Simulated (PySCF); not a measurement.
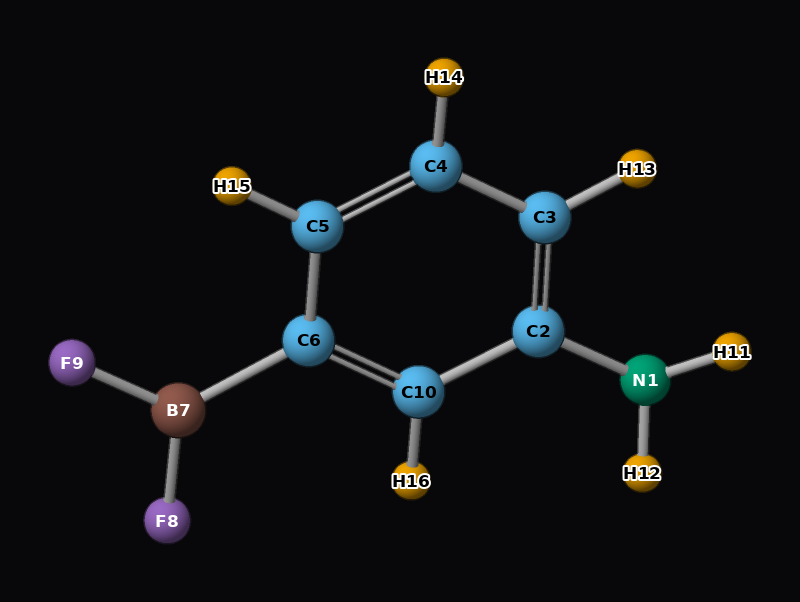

The questions are on isotropic NMR shieldings of the H atoms. The computed structure is the end point of a PBE0-D3(BJ)/def2-SVP optimisation. No frequency run is at hand to confirm it as a minimum. Level of theory: GIAO B97-2/pcSseg-1 NMR shielding, non-relativistic, gas phase (PySCF 2.14.0).

Which H atom is the most shielded (lowest chemical shift)?

H11 (28.24 ppm).

Which H atom is the least shielded (highest chemical shift)?

H15 (24.08 ppm).

How wide is the range of H shifts?

4.16 ppm.

Give the isotropic NMR shieldings of the H atoms atom by atom.

```tsv
atom	σ (ppm)
H11	28.24
H12	28.17
H13	24.70
H14	24.12
H15	24.08
H16	24.31
```

Run time: the B97-2/pcSseg-1 NMR shielding run behind this (16 atoms in its input) needed 54 s (wall time) on one thread of Arm Neoverse N1, with a peak memory of 1 GiB. The host was shared, so the time is rough.
